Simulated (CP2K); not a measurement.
# NEXAFS of acrylamide from linear-response TDDFT

Wanted: line positions and strengths at the C K edge of acrylamide.

Main program and level: CP2K 2026.2; linear-response TDDFT with core-valence separation, all-electron GAPW.

### Step 1. Starting point

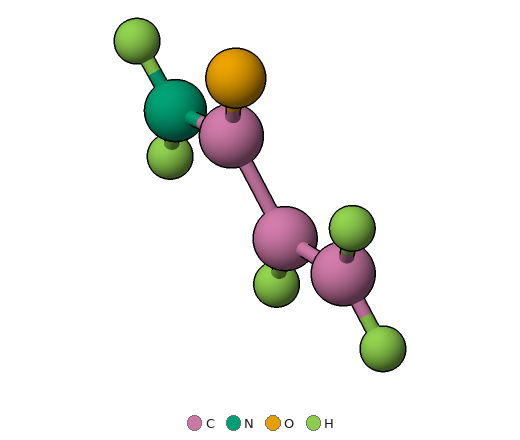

The cell as given, from a free direction (carbon pink, nitrogen teal, oxygen orange, hydrogen green).

Bond lengths: C1–C2 1.339 Å, C2–C3 1.480 Å, C3–N4 1.359 Å, C3–O5 1.222 Å, C1–H6 1.087 Å, C1–H7 1.084 Å, C2–H8 1.082 Å, N4–H9 1.009 Å, N4–H10 1.011 Å. Angles: C1–C2–C3 120.3°, C1–C2–H8 120.9°, C3–C2–H8 118.8°, C2–C1–H6 121.4°, C2–C1–H7 121.0°, H6–C1–H7 117.6°, C2–C3–N4 113.8°, C2–C3–O5 124.1°, N4–C3–O5 122.1°, C3–N4–H9 124.1°, C3–N4–H10 117.1°, H9–N4–H10 118.7°.

### Step 2. Relaxing the start structure

The start structure is a rough guess, built from the bonding pattern.

File run.inp:

```
&GLOBAL
  PROJECT mol
  RUN_TYPE GEO_OPT
  PRINT_LEVEL LOW
  PREFERRED_DIAG_LIBRARY SCALAPACK
&END GLOBAL
&MOTION
  &GEO_OPT
    OPTIMIZER BFGS
    MAX_ITER 60
    MAX_FORCE 6.0E-4
    MAX_DR 6.0E-3
    RMS_DR 3.0E-3
  &END GEO_OPT
&END MOTION
&FORCE_EVAL
  &DFT
    BASIS_SET_FILE_NAME BASIS_MOLOPT_UZH
    POTENTIAL_FILE_NAME POTENTIAL_UZH
    CHARGE 0
    &MGRID
      CUTOFF 320
      REL_CUTOFF 40
    &END MGRID
    &SCF
      EPS_SCF 1.0E-6
      MAX_SCF 60
    &END SCF
    &XC
      &XC_FUNCTIONAL PBE
      &END XC_FUNCTIONAL
    &END XC
  &END DFT
  &SUBSYS
    &CELL
      ABC 13 13 13
      PERIODIC XYZ
    &END CELL
    &TOPOLOGY
      &CENTER_COORDINATES
      &END CENTER_COORDINATES
    &END TOPOLOGY
    &COORD
      C    -1.763100   -0.205200    0.369300
      C    -0.555400   -0.405300   -0.172800
      C     0.586700    0.456800    0.206800
      N     1.747800    0.137000   -0.422500
      O     0.515000    1.375800    1.009000
      H    -1.934500    0.586700    1.094200
      H    -2.606900   -0.830200    0.098900
      H    -0.393700   -1.195800   -0.893600
      H     1.842300   -0.614100   -1.089100
      H     2.561800    0.694500   -0.200200
    &END COORD
    &KIND C
      BASIS_SET TZV2P-MOLOPT-PBE-GTH-q4
      POTENTIAL GTH-PBE-q4
    &END KIND
    &KIND N
      BASIS_SET TZV2P-MOLOPT-PBE-GTH-q5
      POTENTIAL GTH-PBE-q5
    &END KIND
    &KIND O
      BASIS_SET TZV2P-MOLOPT-PBE-GTH-q6
      POTENTIAL GTH-PBE-q6
    &END KIND
    &KIND H
      BASIS_SET TZV2P-MOLOPT-PBE-GTH-q1
      POTENTIAL GTH-PBE-q1
    &END KIND
  &END SUBSYS
&END FORCE_EVAL
```

Run with:

```
> OMP_NUM_THREADS=2 cp2k.psmp -i run.inp -o run.out
```

Numbers of over 12 decimals in the logs are rounded to 6 here.

Log:

```text
 [... set-up and first SCF ...]
    17 DIIS/Diag.  0.68E-06    2.0     0.00000057       -46.0004351689 -2.59E-12
  *** SCF run converged in    17 steps ***
  Electronic density on regular grids:        -27.9999999793        0.0000000207
  Core density on regular grids:               27.9999999983       -0.0000000017
  Total charge density on r-space grids:        0.0000000191
  Total charge density g-space grids:           0.0000000191
  Overlap energy of the core charge distribution:               2.53846e-06
[...]
Total charge density on r-space grids:        0.0000000576
  Total charge density g-space grids:           0.0000000576
  Overlap energy of the core charge distribution:               2.24775e-06
  Self energy of the core charge distribution:               -113.415845
  Core Hamiltonian energy:                                     34.150910
  Hartree energy:                                              46.274390
  Exchange-correlation energy:                                -13.011262
  Total energy:                                               -46.001805
 ENERGY| Total FORCE_EVAL ( QS ) energy [hartree]            -46.001805
```

Elapsed: 7.9 min, on 2 threads of Arm Neoverse N1, shared host; peak memory 1.1 GiB; 14 min of CPU time.

The optimisation converged. Bond lengths (Å): C1–C2 1.337, C2–C3 1.496, C3–N4 1.376, C3–O5 1.236, C–H 1.089 to 1.093, N–H 1.012 to 1.014.

### Step 3. C K edge, PBEh(45%), aug-cc-pVDZ

One atom of each bonding pattern is excited: C1 (bonded to C and 2 H), C2 (bonded to 2 C and H) and C3 (bonded to C, N and O).

File run.inp:

```
&GLOBAL
  PROJECT mol
  RUN_TYPE ENERGY
  PRINT_LEVEL LOW
  PREFERRED_DIAG_LIBRARY SCALAPACK
&END GLOBAL
&FORCE_EVAL
  &DFT
    BASIS_SET_FILE_NAME EMSL_BASIS_SETS
    POTENTIAL_FILE_NAME POTENTIAL
    AUTO_BASIS RI_XAS MEDIUM
    CHARGE 0
    &MGRID
      CUTOFF 300
      REL_CUTOFF 50
      NGRIDS 5
    &END MGRID
    &QS
      METHOD GAPW
    &END QS
    &POISSON
      PERIODIC NONE
      PSOLVER WAVELET
    &END POISSON
    &SCF
      SCF_GUESS ATOMIC
      EPS_SCF 1.0E-07
      MAX_SCF 60
    &END SCF
    &XC
      &XC_FUNCTIONAL
        &HYB_GGA_XC_PBEH
          _BETA 0.45
        &END HYB_GGA_XC_PBEH
      &END XC_FUNCTIONAL
      &HF
        FRACTION 0.45
        &MEMORY
          MAX_MEMORY 3600
        &END MEMORY
      &END HF
    &END XC
    &XAS_TDP
      &DONOR_STATES
        DEFINE_EXCITED BY_INDEX
        ATOM_LIST 1 2 3
        STATE_TYPES 1s 1s 1s
        N_SEARCH 5
        LOCALIZE
      &END DONOR_STATES
      TAMM_DANCOFF T
      N_EXCITED 30
      GRID C 150 200
      &KERNEL
        RI_REGION 3
        &XC_FUNCTIONAL
          &HYB_GGA_XC_PBEH
            _BETA 0.45
          &END HYB_GGA_XC_PBEH
        &END XC_FUNCTIONAL
        &EXACT_EXCHANGE
          FRACTION 0.45
        &END EXACT_EXCHANGE
      &END KERNEL
    &END XAS_TDP
    &LOCALIZE
    &END LOCALIZE
  &END DFT
  &SUBSYS
    &CELL
      ABC 14 14 14
      PERIODIC NONE
    &END CELL
    &TOPOLOGY
      &CENTER_COORDINATES
      &END CENTER_COORDINATES
    &END TOPOLOGY
    &COORD
      C    -1.774975   -0.219609    0.375075
      C    -0.567916   -0.407812   -0.167141
      C     0.588799    0.462787    0.208917
      N     1.769234    0.138795   -0.419055
      O     0.509843    1.394337    1.017454
      H    -1.920454    0.579671    1.102974
      H    -2.625964   -0.845085    0.108602
      H    -0.400572   -1.202734   -0.898703
      H     1.832524   -0.601481   -1.106126
      H     2.589481    0.701132   -0.221996
    &END COORD
    &KIND C
      BASIS_SET aug-cc-pVDZ
      POTENTIAL ALL
    &END KIND
    &KIND N
      BASIS_SET aug-cc-pVDZ
      POTENTIAL ALL
    &END KIND
    &KIND O
      BASIS_SET aug-cc-pVDZ
      POTENTIAL ALL
    &END KIND
    &KIND H
      BASIS_SET aug-cc-pVDZ
      POTENTIAL ALL
    &END KIND
  &END SUBSYS
&END FORCE_EVAL
```

Log:

```text
[banner, memory and clock lines left out]
 [... set-up lines ...]
 [... banner ...]
 TOTAL NUMBERS AND MAXIMUM NUMBERS
  Total number of            - Atomic kinds:                                   4
                             - Atoms:                                         10
                             - Shell sets:                                    65
                             - Shells:                                        70
                             - Primitive Cartesian functions:                120
                             - Cartesian basis functions:                    170
                             - Spherical basis functions:                    160
  Maximum angular momentum of the orbital basis functions:                     2
 SCF PARAMETERS         Density guess:                                    ATOMIC
                        max_scf:                                              60
                        max_scf_history:                                       0
                        max_diis:                                              4
                        eps_scf:                                        1.00E-07
                        eps_scf_history:                                0.00E+00
                        eps_diis:                                       1.00E-01
                        eps_eigval:                                     1.00E-05
                        level_shift [a.u.]:                             0.000000
                        Mixing method:                           DIRECT_P_MIXING
                        No outer SCF
 Extrapolation method: initial_guess
 Number of electrons:                                                         38
 Number of occupied orbitals:                                                 19
 Number of molecular orbitals:                                                19
 Number of orbital functions:                                                160
 Number of independent orbital functions:                                    160
 SCF WAVEFUNCTION OPTIMIZATION
  Step     Update method      Time    Convergence         Total energy    Change
     1 P_Mix/Diag. 0.40E+00   17.8     0.70953064      -248.2140680112 -2.48E+02
     2 P_Mix/Diag. 0.40E+00    5.2     0.35655117      -247.5833292308  6.31E-01
     3 P_Mix/Diag. 0.40E+00    5.1     0.21213494      -247.3093604552  2.74E-01
     4 P_Mix/Diag. 0.40E+00    5.1     0.12649427      -247.1859229690  1.23E-01
     5 P_Mix/Diag. 0.40E+00    5.0     0.07511124      -247.1271680314  5.88E-02
     6 DIIS/Diag.  0.36E-02    5.0     0.07648505      -247.0976099391  2.96E-02
     7 DIIS/Diag.  0.11E-02    5.0     0.00159436      -247.0618029690  3.58E-02
     8 DIIS/Diag.  0.87E-03    5.0     0.00396555      -247.0618060970 -3.13E-06
     9 DIIS/Diag.  0.10E-02    5.1     0.00105918      -247.0618083675 -2.27E-06
    10 DIIS/Diag.  0.29E-03    5.0     0.00035557      -247.0618088192 -4.52E-07
    11 DIIS/Diag.  0.69E-04    5.2     0.00003096      -247.0618088749 -5.57E-08
    12 DIIS/Diag.  0.18E-04    5.0     0.00000965      -247.0618088780 -3.11E-09
    13 DIIS/Diag.  0.45E-05    5.0     0.00000389      -247.0618088783 -2.78E-10
    14 DIIS/Diag.  0.31E-05    5.0     0.00000164      -247.0618088783 -2.40E-11
    15 DIIS/Diag.  0.41E-06    5.0     0.00000064      -247.0618088783 -7.30E-12
    16 DIIS/Diag.  0.60E-06    5.2     0.00000026      -247.0618088783  1.99E-13
    17 DIIS/Diag.  0.13E-06    5.3     0.00000010      -247.0618088783  1.71E-13
  *** SCF run converged in    17 steps ***
  Electronic density on regular grids:        -28.6699885239        9.3300114761
  Core density on regular grids:               38.0000000000       -0.0000000000
  Hard and soft densities (Lebedev):         -189.8408100087     -180.5107981726
  Total Rho_soft + Rho1_hard - Rho1_soft      -38.0000003599
  Total charge density (r-space):              -0.0000003599
  Total Rho_soft + Rho0_soft (g-space):        -0.0000004231
  Overlap energy of the core charge distribution:               8.56269e-06
  Self energy of the core charge distribution:               -215.100307
  Core Hamiltonian energy:                                    -33.509628
  Hartree energy:                                              76.057302
  Exchange-correlation energy:                                 -7.928998
  Hartree-Fock Exchange energy:                               -14.447037
  GAPW| Exc from hard and soft atomic rho1:                   -10.945347
  GAPW| local Eh = 1 center integrals:                        -41.187803
  Total energy:                                              -247.061809
  !===========================================================================!
  !                              XAS TDP                                      !
  !    Starting TDDFPT driven X-rays absorption spectroscopy calculations     !
  !===========================================================================!
  # Create and initialize the XAS_TDP environment
 LOCALIZE| The spread relative to a set of orbitals is computed
 LOCALIZE| Orbitals to be localized: Those with index between          1 and        5
 LOCALIZE| Spread defined by the Berry phase operator
 LOCALIZE| Optimal unitary transformation generated by Jacobi algorithm
  XAS_TDP| Reference calculation: Restricted Closed-Shell Kohn-Sham
  XAS_TDP| Tamm-Dancoff Approximation (TDA): On
  XAS_TDP| Transition Dipole Representation: VELOCITY
  XAS_TDP| EPS_PGF_XAS: 1.0E-05 (= EPS_PGF_ORB)
  XAS_TDP| EPS_FILTER: 1.0E-10
  XAS_TDP| Radial Grid(s) Info: Kind,  na,  nr
                                   C, 150, 200
  XAS_TDP| RI Region's Radius:  3.00 Ang
  XAS_TDP| XC Kernel Functional(s) used for the kernel:
 [... set-up lines ...]
  XAS_TDP| Exact Exchange Kernel: Yes
  EXACT_EXCHANGE| Scale: 0.450
  EXACT_EXCHANGE| Potential : Coulomb
  EXACT_EXCHANGE| EPS_SCREENING: 1.0E-08
  XAS_TDP| Overlap matrix occupation:  1.00
  # Localizing core orbitals for better identification
    Spread Functional     sum_in -w_i ln(|z_in|^2)    sum_in w_i(1-|z_in|^2)
                          sum_in w_i(1-|z_in|^2)/n
    Initial Spread (Berry) :                 2.9333128006        2.8677906221
                                             0.5735581244
    Localization by iterative Jacobi rotation
    Localization  for spin   1 converged in      2 iterations
    Spread Functional     sum_in -w_i ln(|z_in|^2)    sum_in w_i(1-|z_in|^2)
                          sum_in w_i(1-|z_in|^2)/n
    Total Spread (Berry) :                   0.4196724278        0.4193252598
                                             0.0838650520
  # Diagonalize localized MOs wrt the KS matrix in the subspace of each excited
    atom for better donor state identification.
  # Assign the relevant subset of the    5  lowest energy MOs to excited atoms
                    Associated    Associated        Distance to   MO spread (Ang^2)
  Spin  MO index    atom index     atom kind    MO center (Ang)   -w_i ln(|z_ij|^2)
     1         3             3             C          7.242E-05           2.755E-02
     1         4             2             C          2.971E-06           2.757E-02
     1         5             1             C          9.856E-06           2.757E-02
  # Integrating the xc kernel on the atomic grids ...
      Excited atom, natoms in RI_REGION:
                 1                    7
                 2                    9
                 3                    9
  # Computing the RI 3-center Coulomb integrals ...
  # Computing the RI 3-center Exchange integrals for batch    1(/   2) of 2 atoms of kind: C
  # Start of calculations for donor state of type 1s for atom   2 of kind C
    The following localized MO(s) have been associated with the donor state(s)
    based on the overlap with the components of a minimal STO basis:
                                             Spin   MO index     overlap(sum)
                                                1          4          0.98728
    The next best overlap for spin 1 is 0.00000 for MO with index    1
    Mulliken population analysis retricted to the associated MO(s) yields:
                                                  Spin  MO index     charge
                                                     1         4      0.987
    Calculations done:
    First singlet XAS excitation energy (eV):                280.862003
  # Start of calculations for donor state of type 1s for atom   3 of kind C
    The following localized MO(s) have been associated with the donor state(s)
    based on the overlap with the components of a minimal STO basis:
                                             Spin   MO index     overlap(sum)
                                                1          3          0.99360
    The next best overlap for spin 1 is 0.00000 for MO with index    1
    Mulliken population analysis retricted to the associated MO(s) yields:
                                                  Spin  MO index     charge
                                                     1         3      0.994
    Calculations done:
    First singlet XAS excitation energy (eV):                283.058332
  # Computing the RI 3-center Exchange integrals for batch    2(/   2) of 1 atoms of kind: C
  # Start of calculations for donor state of type 1s for atom   1 of kind C
    The following localized MO(s) have been associated with the donor state(s)
    based on the overlap with the components of a minimal STO basis:
                                             Spin   MO index     overlap(sum)
                                                1          5          0.98903
    The next best overlap for spin 1 is 0.00000 for MO with index    1
    Mulliken population analysis retricted to the associated MO(s) yields:
                                                  Spin  MO index     charge
                                                     1         5      0.989
    Calculations done:
    First singlet XAS excitation energy (eV):                280.306410
  !===========================================================================!
  !     End of TDDFPT driven X-rays absorption spectroscopy calculations      !
  !===========================================================================!
 ENERGY| Total FORCE_EVAL ( QS ) energy [hartree]           -247.061809
```

The job ended after 2.1 min (2 threads; peak memory 1.9 GiB; 3.6 min of CPU time).

160 basis functions. The leading line of an atom is its first one with 35 % of the strongest within 2.5 eV of its lowest line over the strength cut. The first lines with a strength over 0.0015, states within 0.01 eV together:

| atom | energy (eV) | states | strength, one atom |
| --- | --- | --- | --- |
| C1 (bonded to C and 2 H) | 280.31 | 1 | 0.0539 |
|  | 284.47 | 1 | 0.0085 |
|  | 285.17 | 1 | 0.0027 |
|  | 285.39 | 1 | 0.0118 |
|  | 286.14 | 1 | 0.0069 |
|  | 286.17 | 1 | 0.0037 |
|  | 286.86 | 1 | 0.0048 |
| C2 (bonded to 2 C and H) | 280.86 | 1 | 0.0391 |
|  | 284.19 | 1 | 0.0128 |
|  | 285.21 | 1 | 0.0158 |
|  | 285.30 | 1 | 0.0020 |
|  | 285.54 | 1 | 0.0051 |
|  | 286.20 | 1 | 0.0040 |
|  | 286.73 | 1 | 0.0083 |
| C3 (bonded to C, N and O) | 283.06 | 1 | 0.0623 |
|  | 287.22 | 1 | 0.0177 |
|  | 287.98 | 1 | 0.0016 |
|  | 288.86 | 1 | 0.0019 |
|  | 288.93 | 1 | 0.0025 |
|  | 289.57 | 1 | 0.0036 |
|  | 289.66 | 1 | 0.0032 |

On this uncorrected scale the thresholds (GW2X ionisation energy less its shift, from the run below) lie at C1 286.5, C2 286.5 and C3 289.1 eV; lines above them are discretised continuum.

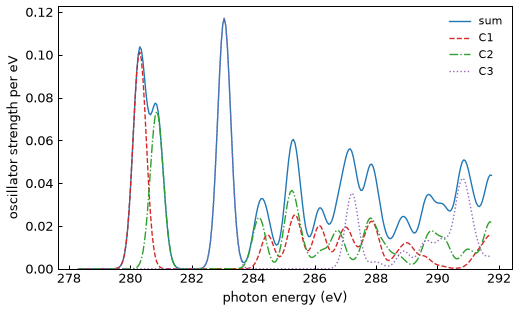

The C K spectrum of all atoms, Gaussian full width 0.5 eV.

(Part 1 of 2 ends here.)

[Banner, clock and machine lines of the logs are left out without a mark of their own.]

[Logs are printed without paths, hosts, clocks, repeated set-up lines and the standing remarks that a program may print on its own settings, such as how far it seeks lower states.]

[Hosts, paths, dates, database ids (printed as entryN), source tags and the programs' standing remarks are cut or masked in the printed files.]
